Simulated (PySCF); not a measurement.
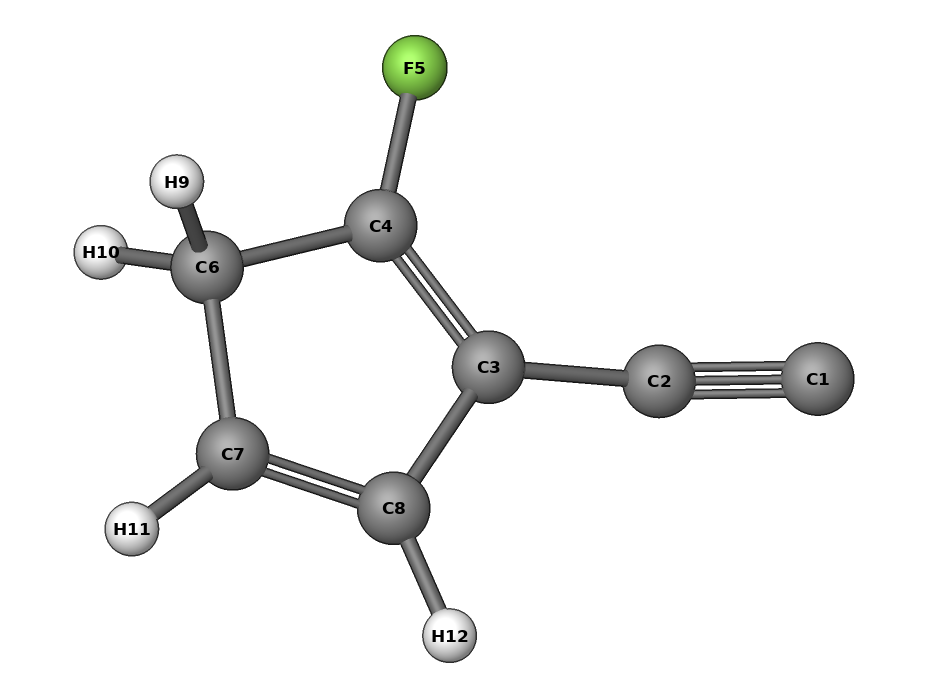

The questions are on Mulliken spin populations. State: neutral, doublet. The geometry was computed by an optimisation with GFN2-xTB. No frequency run is at hand to confirm it as a minimum. Level of theory: UKS B3LYP, pcH-1 on C F H, non-relativistic (PySCF 2.14.0).

Question: Which atom carries the largest spin population?

Answer: C1 (0.45 e).

Question: Which atom has the lowest spin population?

Answer: C3 (−0.06 e); a negative value comes from spin polarisation.

List the Mulliken spin populations.

| atom | value (e) |
| --- | --- |
| C1 | 0.45 |
| C2 | 0.22 |
| C3 | −0.06 |
| C4 | 0.34 |
| F5 | 0.04 |
| C6 | −0.02 |
| C7 | 0.03 |
| C8 | 0.00 |
| H9 | 0.01 |
| H10 | 0.01 |
| H11 | 0.00 |
| H12 | 0.00 |

Mulliken values depend strongly on the basis set.

Cost: the PySCF run behind this (12 atoms in its input) took 52 s of wall time on one thread of Arm Neoverse V2, with a peak memory of 0.9 GiB. The host was shared with other jobs, which can slow a run.
